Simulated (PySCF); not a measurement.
**Geometry relaxation of C6H6 (part 1 of 2)**

- system: C6H6
- method: PBE0/pcSseg-1 tight geometry optimisation and Hessian, gas phase (PySCF 2.14.0)

The run did not end well.

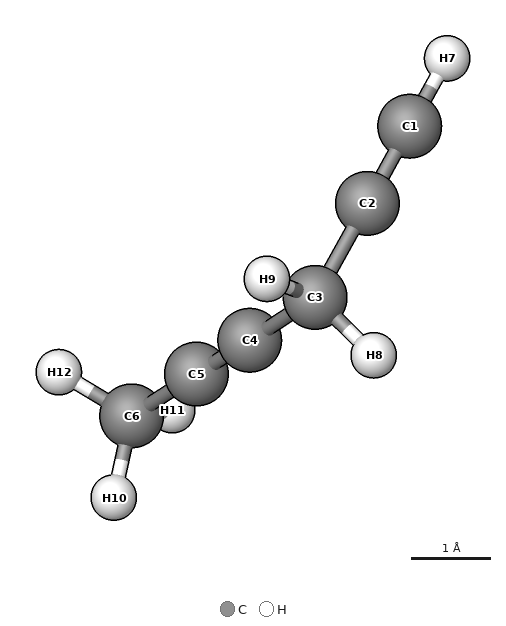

Figure 1. The starting structure (ball-and-stick view, seen at a tilt; atoms are numbered from 1 in the order of the input). Bond lengths as drawn: C–C 1.20 to 1.46 Å and C–H 1.05 to 1.10 Å.

What the run reported:

```tsv
quantity	value
outcome	not converged
wavenumbers, lowest and highest	13i and 3488 cm⁻¹
hardware	1 CPU thread, shared host
wall time	19 min
peak memory	0.7 GiB
```

What went wrong:

The run did not converge. At least one of its steps failed, so the values that rest on that step are not results.

Input:
```
{"job": {"xc": "PBE0", "basis": "pcSseg-1", "grid": 2, "temperatures": [298.15, 1000], "kind": "geom"}, "charge": 0, "multiplicity": 1}
C      3.064526     0.211306     0.374061
C      2.172207    -0.156766    -0.332244
C      1.069629    -0.592491    -1.172122
C     -0.205013    -0.237573    -0.566203
C     -1.241396     0.065603    -0.047755
C     -2.502632     0.423626     0.564697
H      3.854616     0.529373     0.986036
H      1.152978    -0.115986    -2.155770
H      1.122264    -1.679322    -1.304763
H     -3.297332     0.415830    -0.181320
H     -2.434750     1.421311     0.998057
H     -2.750305    -0.287655     1.352529
```

The first line tells a small driver script what to run in PySCF; the rest is the geometry in Å.

Launched with:
```bash
OMP_NUM_THREADS=1 python <driver script> task.json out
```

Output:
```
step   0  E = -6307.3662891 eV  max force = 0.54699
step   1  E = -6307.3965193 eV  max force = 0.24305
step   2  E = -6307.3972958 eV  max force = 0.21550
step   3  E = -6307.3980989 eV  max force = 0.06352
step   4  E = -6307.3981564 eV  max force = 0.01611
step   5  E = -6307.3981870 eV  max force = 0.00653
step   6  E = -6307.3981955 eV  max force = 0.00445
step   7  E = -6307.3982049 eV  max force = 0.00219
step   8  E = -6307.3982150 eV  max force = 0.00404
step   9  E = -6307.3975580 eV  max force = 0.08415
step  10  E = -6307.3982289 eV  max force = 0.00652
step  11  E = -6307.3982348 eV  max force = 0.00458
step  12  E = -6307.3982449 eV  max force = 0.00328
step  13  E = -6307.3982534 eV  max force = 0.00226
step  14  E = -6307.3982613 eV  max force = 0.00180
step  15  E = -6307.3982687 eV  max force = 0.00272
step  16  E = -6307.3982756 eV  max force = 0.00275
step  17  E = -6307.3982832 eV  max force = 0.00263
step  18  E = -6307.3982910 eV  max force = 0.00103
step  19  E = -6307.3982910 eV  max force = 0.00103
step  20  E = -6307.3982992 eV  max force = 0.00070
step  21  E = -6307.3983075 eV  max force = 0.00186
step  22  E = -6307.3983157 eV  max force = 0.00295
step  23  E = -6307.3983238 eV  max force = 0.00382
step  24  E = -6307.3983316 eV  max force = 0.00442
step  25  E = -6307.3983391 eV  max force = 0.00482
step  26  E = -6307.3983463 eV  max force = 0.00508
step  27  E = -6307.3983532 eV  max force = 0.00526
harmonic wavenumbers (cm-1): -13.0 91.0 194.7 247.1 328.9 383.6 391.0 534.7 706.2 719.3 784.3 924.8 963.0 1046.9 1048.4 1179.9 1233.6 1343.5 1402.9 1439.7 1466.5 1467.4 2251.0 2393.5 3033.5 3048.3 3069.9 3127.6 3128.0 3488.0
```

Trajectory as extended XYZ (Å, eV, eV/Å), 28 frames, from step=0 to step=27:
```
12
Properties=species:S:1:pos:R:3:forces:R:3 step=0 energy=-6307.36629
C     3.0645    0.2113    0.3741   -0.1456  -0.1002  -0.1865
C     2.1722   -0.1568   -0.3322    0.0079  -0.0946  -0.1776
C     1.0696   -0.5925   -1.1721   -0.1128   0.1257   0.2289
C    -0.2050   -0.2376   -0.5662    0.1020  -0.1114  -0.2043
C    -1.2414    0.0656   -0.0478   -0.2448   0.0265   0.0434
C    -2.5026    0.4236    0.5647    0.2436  -0.0566  -0.0912
H     3.8546    0.5294    0.9860    0.5470   0.2325   0.4458
H     1.1530   -0.1160   -2.1558    0.0356  -0.1082  -0.1316
H     1.1223   -1.6793   -1.3048    0.0372  -0.0530  -0.1611
H    -3.2973    0.4158   -0.1813   -0.2106   0.0311  -0.0449
H    -2.4348    1.4213    0.9981   -0.1109   0.1666   0.1181
H    -2.7503   -0.2877    1.3525   -0.1485  -0.0585   0.1610
12
Properties=species:S:1:pos:R:3:forces:R:3 step=1 energy=-6307.39652
C     3.1696    0.1887    0.3324   -0.2430  -0.0709  -0.1406
C     2.2155   -0.1479   -0.3166    0.2223   0.0472   0.0961
C     1.0720   -0.5656   -1.1201    0.0080   0.0101   0.0132
C    -0.2128   -0.2164   -0.5262   -0.0508  -0.0082  -0.0159
C    -1.2769    0.0669   -0.0447    0.0354   0.0003   0.0003
C    -2.5539    0.4146    0.5463    0.0300  -0.0092  -0.0102
H     4.0046    0.4924    0.9166    0.1083   0.0327   0.0643
H     1.1511   -0.1067   -2.1162    0.0066  -0.0516  -0.0064
H     1.1218   -1.6536   -1.2703    0.0082   0.0200  -0.0462
H    -3.3454    0.4098   -0.2096   -0.0563   0.0111  -0.0013
H    -2.5143    1.4135    0.9927   -0.0295   0.0257   0.0183
H    -2.8264   -0.2984    1.3309   -0.0392  -0.0073   0.0283
12
Properties=species:S:1:pos:R:3:forces:R:3 step=2 energy=-6307.39730
C     3.1729    0.1941    0.3347    0.2155   0.0319   0.0663
C     2.2295   -0.1499   -0.3212   -0.1825  -0.0139  -0.0328
C     1.0749   -0.5652   -1.1145    0.0291  -0.0156  -0.0343
C    -0.2135   -0.2162   -0.5225    0.0419   0.0058   0.0112
C    -1.2765    0.0692   -0.0387   -0.0337  -0.0040  -0.0043
C    -2.5599    0.4144    0.5454   -0.0150   0.0079   0.0227
H     4.0250    0.4926    0.9060   -0.0795  -0.0114  -0.0240
H     1.1522   -0.1166   -2.1155   -0.0030  -0.0014   0.0116
H     1.1243   -1.6525   -1.2708   -0.0027   0.0061   0.0047
H    -3.3504    0.4211   -0.2141    0.0162  -0.0004   0.0052
H    -2.5267    1.4099    1.0037    0.0019  -0.0167  -0.0088
H    -2.8469   -0.3036    1.3227    0.0119   0.0117  -0.0175
12
Properties=species:S:1:pos:R:3:forces:R:3 step=3 energy=-6307.39810
C     3.1840    0.1911    0.3257   -0.0635  -0.0152  -0.0277
C     2.2257   -0.1462   -0.3155    0.0613   0.0146   0.0263
C     1.0749   -0.5650   -1.1114   -0.0083   0.0048   0.0030
C    -0.2142   -0.2158   -0.5205    0.0045  -0.0002  -0.0001
C    -1.2795    0.0681   -0.0401   -0.0065  -0.0019  -0.0007
C    -2.5625    0.4142    0.5444   -0.0092  -0.0002   0.0067
H     4.0289    0.4939    0.9021   -0.0031  -0.0033  -0.0071
H     1.1529   -0.1179   -2.1126    0.0006   0.0075   0.0029
H     1.1256   -1.6521   -1.2657    0.0005  -0.0052   0.0079
H    -3.3519    0.4275   -0.2161    0.0125  -0.0005   0.0052
H    -2.5267    1.4067    1.0080    0.0024  -0.0086  -0.0042
H    -2.8525   -0.3074    1.3171    0.0087   0.0082  -0.0121
12
Properties=species:S:1:pos:R:3:forces:R:3 step=4 energy=-6307.39816
C     3.1759    0.1937    0.3290    0.0110   0.0050   0.0062
C     2.2237   -0.1468   -0.3178   -0.0161  -0.0076  -0.0111
C     1.0747   -0.5674   -1.1148   -0.0002   0.0032   0.0022
C    -0.2137   -0.2177   -0.5236   -0.0095  -0.0022  -0.0038
C    -1.2788    0.0665   -0.0431    0.0119   0.0010   0.0016
C    -2.5588    0.4149    0.5455   -0.0037  -0.0028  -0.0035
H     4.0179    0.4987    0.9075    0.0115   0.0030   0.0064
H     1.1530   -0.1200   -2.1158   -0.0004  -0.0022   0.0000
H     1.1260   -1.6549   -1.2665    0.0000  -0.0002  -0.0015
H    -3.3493    0.4327   -0.2132   -0.0010   0.0006   0.0024
H    -2.5179    1.4058    1.0115   -0.0013   0.0009   0.0015
H    -2.8478   -0.3082    1.3165   -0.0023   0.0013  -0.0005
12
Properties=species:S:1:pos:R:3:forces:R:3 step=5 energy=-6307.39819
C     3.1790    0.1948    0.3268   -0.0001  -0.0013  -0.0016
C     2.2248   -0.1463   -0.3173    0.0014   0.0025   0.0035
C     1.0746   -0.5676   -1.1123    0.0017   0.0008  -0.0019
C    -0.2141   -0.2177   -0.5219    0.0023   0.0008   0.0015
C    -1.2789    0.0672   -0.0412   -0.0030  -0.0011   0.0001
C    -2.5605    0.4148    0.5448   -0.0028  -0.0011   0.0031
H     4.0234    0.4995    0.9026   -0.0023  -0.0004  -0.0015
H     1.1523   -0.1217   -2.1141    0.0000  -0.0022   0.0011
H     1.1259   -1.6553   -1.2629    0.0001  -0.0002  -0.0012
H    -3.3483    0.4383   -0.2168    0.0035   0.0009   0.0051
H    -2.5193    1.4031    1.0166   -0.0023  -0.0048  -0.0017
H    -2.8540   -0.3120    1.3109    0.0015   0.0061  -0.0065
12
Properties=species:S:1:pos:R:3:forces:R:3 step=6 energy=-6307.39820
C     3.1799    0.1955    0.3258   -0.0027  -0.0008  -0.0024
C     2.2251   -0.1458   -0.3172    0.0038   0.0015   0.0034
C     1.0746   -0.5680   -1.1115    0.0011   0.0009  -0.0008
C    -0.2140   -0.2177   -0.5210   -0.0027   0.0003   0.0010
C    -1.2792    0.0670   -0.0411    0.0021  -0.0004   0.0000
C    -2.5610    0.4148    0.5445   -0.0025  -0.0004   0.0016
H     4.0247    0.5007    0.9009   -0.0026  -0.0008  -0.0017
H     1.1521   -0.1232   -2.1138   -0.0001  -0.0004   0.0010
H     1.1260   -1.6558   -1.2612    0.0000  -0.0002   0.0004
H    -3.3479    0.4422   -0.2178    0.0030   0.0005   0.0034
H    -2.5190    1.4015    1.0197   -0.0007  -0.0039  -0.0015
H    -2.8567   -0.3139    1.3078    0.0012   0.0037  -0.0044
12
Properties=species:S:1:pos:R:3:forces:R:3 step=7 energy=-6307.39820
C     3.1801    0.1968    0.3249   -0.0022   0.0000  -0.0002
C     2.2251   -0.1454   -0.3173    0.0014  -0.0002  -0.0005
C     1.0746   -0.5689   -1.1109   -0.0011  -0.0007   0.0003
C    -0.2140   -0.2182   -0.5207    0.0012  -0.0004  -0.0004
C    -1.2791    0.0669   -0.0408   -0.0013   0.0004   0.0001
C    -2.5610    0.4150    0.5444    0.0000   0.0011   0.0000
H     4.0247    0.5028    0.8995    0.0007   0.0002  -0.0001
H     1.1518   -0.1254   -2.1138    0.0000   0.0008   0.0001
H     1.1263   -1.6569   -1.2594    0.0000   0.0001   0.0011
H    -3.3466    0.4478   -0.2188    0.0009   0.0001  -0.0002
H    -2.5176    1.3992    1.0242    0.0006  -0.0010  -0.0001
H    -2.8596   -0.3165    1.3037   -0.0002  -0.0005   0.0000
12
Properties=species:S:1:pos:R:3:forces:R:3 step=8 energy=-6307.39822
C     3.1800    0.1986    0.3239    0.0004   0.0008   0.0011
C     2.2251   -0.1450   -0.3175   -0.0016  -0.0015  -0.0025
C     1.0746   -0.5702   -1.1102   -0.0007   0.0003   0.0003
C    -0.2140   -0.2189   -0.5201   -0.0004  -0.0005  -0.0011
C    -1.2791    0.0666   -0.0407    0.0006   0.0001   0.0004
C    -2.5609    0.4152    0.5443   -0.0040   0.0003   0.0009
H     4.0247    0.5059    0.8977    0.0020   0.0007   0.0010
H     1.1514   -0.1283   -2.1138   -0.0001   0.0001   0.0004
H     1.1266   -1.6584   -1.2568    0.0000  -0.0002   0.0006
H    -3.3450    0.4555   -0.2204    0.0032   0.0003   0.0032
H    -2.5150    1.3963    1.0304   -0.0002  -0.0034  -0.0011
H    -2.8635   -0.3201    1.2984    0.0008   0.0029  -0.0031
12
Properties=species:S:1:pos:R:3:forces:R:3 step=9 energy=-6307.39756
C     3.1757    0.2019    0.3254    0.0842   0.0059   0.0063
C     2.2261   -0.1462   -0.3208   -0.0507   0.0076   0.0199
C     1.0729   -0.5718   -1.1092    0.0471   0.0184   0.0014
C    -0.2128   -0.2192   -0.5172   -0.0678   0.0167   0.0200
C    -1.2798    0.0661   -0.0413    0.0713  -0.0157  -0.0032
C    -2.5603    0.4155    0.5438    0.0263  -0.0431  -0.0186
H     4.0258    0.5084    0.8930   -0.0316  -0.0018  -0.0018
H     1.1481   -0.1268   -2.1116   -0.0035  -0.0359  -0.0109
H     1.1244   -1.6604   -1.2498   -0.0003  -0.0080  -0.0368
H    -3.3388    0.4626   -0.2238   -0.0522   0.0138  -0.0188
H    -2.5098    1.3913    1.0358   -0.0110   0.0549   0.0260
H    -2.8667   -0.3241    1.2909   -0.0119  -0.0128   0.0165
12
Properties=species:S:1:pos:R:3:forces:R:3 step=10 energy=-6307.39823
C     3.1810    0.2015    0.3216    0.0016   0.0003   0.0002
C     2.2255   -0.1442   -0.3179   -0.0019  -0.0007  -0.0012
C     1.0745   -0.5720   -1.1083    0.0007   0.0002   0.0005
C    -0.2138   -0.2198   -0.5183   -0.0022  -0.0003  -0.0008
C    -1.2792    0.0661   -0.0398    0.0020  -0.0001   0.0003
C    -2.5615    0.4155    0.5438   -0.0063   0.0002   0.0016
H     4.0265    0.5105    0.8934    0.0008   0.0008   0.0012
H     1.1501   -0.1326   -2.1130    0.0005  -0.0013  -0.0003
H     1.1268   -1.6606   -1.2518    0.0004   0.0003  -0.0008
H    -3.3420    0.4682   -0.2238    0.0044   0.0006   0.0065
H    -2.5120    1.3911    1.0405   -0.0015  -0.0056  -0.0022
H    -2.8711   -0.3264    1.2888    0.0013   0.0056  -0.0051
12
Properties=species:S:1:pos:R:3:forces:R:3 step=11 energy=-6307.39823
C     3.1809    0.2023    0.3213    0.0025   0.0012   0.0014
C     2.2255   -0.1440   -0.3179   -0.0030  -0.0017  -0.0026
C     1.0745   -0.5726   -1.1080   -0.0002   0.0004   0.0000
C    -0.2139   -0.2202   -0.5183   -0.0003  -0.0004  -0.0014
C    -1.2792    0.0660   -0.0398    0.0004   0.0000   0.0005
C    -2.5614    0.4156    0.5437   -0.0046   0.0004   0.0013
H     4.0263    0.5119    0.8928    0.0014   0.0009   0.0014
H     1.1501   -0.1339   -2.1131    0.0003  -0.0008   0.0001
H     1.1270   -1.6613   -1.2509    0.0003  -0.0002  -0.0002
H    -3.3414    0.4714   -0.2241    0.0031   0.0005   0.0043
H    -2.5111    1.3898    1.0431   -0.0009  -0.0040  -0.0014
H    -2.8725   -0.3277    1.2866    0.0009   0.0038  -0.0034
12
Properties=species:S:1:pos:R:3:forces:R:3 step=12 energy=-6307.39824
C     3.1804    0.2040    0.3206    0.0026   0.0008   0.0024
C     2.2252   -0.1437   -0.3181   -0.0031  -0.0010  -0.0033
C     1.0745   -0.5739   -1.1078   -0.0008  -0.0001  -0.0001
C    -0.2140   -0.2209   -0.5187    0.0015  -0.0011  -0.0008
C    -1.2792    0.0657   -0.0400   -0.0011   0.0008   0.0001
C    -2.5611    0.4158    0.5438   -0.0006   0.0002   0.0002
H     4.0254    0.5148    0.8921    0.0013   0.0009   0.0008
H     1.1502   -0.1368   -2.1136    0.0000  -0.0001   0.0001
H     1.1274   -1.6627   -1.2491   -0.0001  -0.0003   0.0003
H    -3.3400    0.4781   -0.2245    0.0005   0.0002   0.0002
H    -2.5087    1.3871    1.0483    0.0002  -0.0005   0.0002
H    -2.8753   -0.3303    1.2822   -0.0003   0.0001  -0.0001
12
Properties=species:S:1:pos:R:3:forces:R:3 step=13 energy=-6307.39825
C     3.1801    0.2056    0.3199    0.0019   0.0015   0.0014
C     2.2251   -0.1432   -0.3185   -0.0023  -0.0017  -0.0019
C     1.0745   -0.5751   -1.1074   -0.0006  -0.0001  -0.0003
C    -0.2141   -0.2218   -0.5187    0.0018   0.0002  -0.0008
C    -1.2792    0.0655   -0.0400   -0.0016  -0.0003   0.0004
C    -2.5610    0.4161    0.5437   -0.0006   0.0010   0.0004
H     4.0250    0.5178    0.8910    0.0006   0.0002   0.0004
H     1.1499   -0.1395   -2.1139   -0.0003   0.0000   0.0003
H     1.1279   -1.6641   -1.2470    0.0001  -0.0001   0.0005
H    -3.3385    0.4850   -0.2254    0.0009   0.0002   0.0005
H    -2.5064    1.3844    1.0539    0.0000  -0.0013  -0.0003
H    -2.8785   -0.3333    1.2775    0.0000   0.0004  -0.0006
12
Properties=species:S:1:pos:R:3:forces:R:3 step=14 energy=-6307.39826
C     3.1799    0.2074    0.3192   -0.0002   0.0001  -0.0001
C     2.2250   -0.1429   -0.3188    0.0001   0.0000  -0.0001
C     1.0745   -0.5763   -1.1070    0.0000  -0.0001  -0.0001
C    -0.2141   -0.2225   -0.5185    0.0003   0.0002   0.0001
C    -1.2791    0.0651   -0.0400   -0.0004  -0.0002   0.0001
C    -2.5608    0.4163    0.5437   -0.0012   0.0004   0.0006
H     4.0246    0.5206    0.8898   -0.0001   0.0001  -0.0003
H     1.1497   -0.1422   -2.1141   -0.0001  -0.0001   0.0003
H     1.1282   -1.6655   -1.2450    0.0000   0.0000   0.0003
H    -3.3370    0.4917   -0.2262    0.0015   0.0002   0.0013
H    -2.5041    1.3817    1.0592   -0.0001  -0.0018  -0.0006
H    -2.8817   -0.3361    1.2729    0.0003   0.0013  -0.0015
```

Hardware used: one thread of Intel Xeon Platinum 8375C. The machine was shared with other jobs.
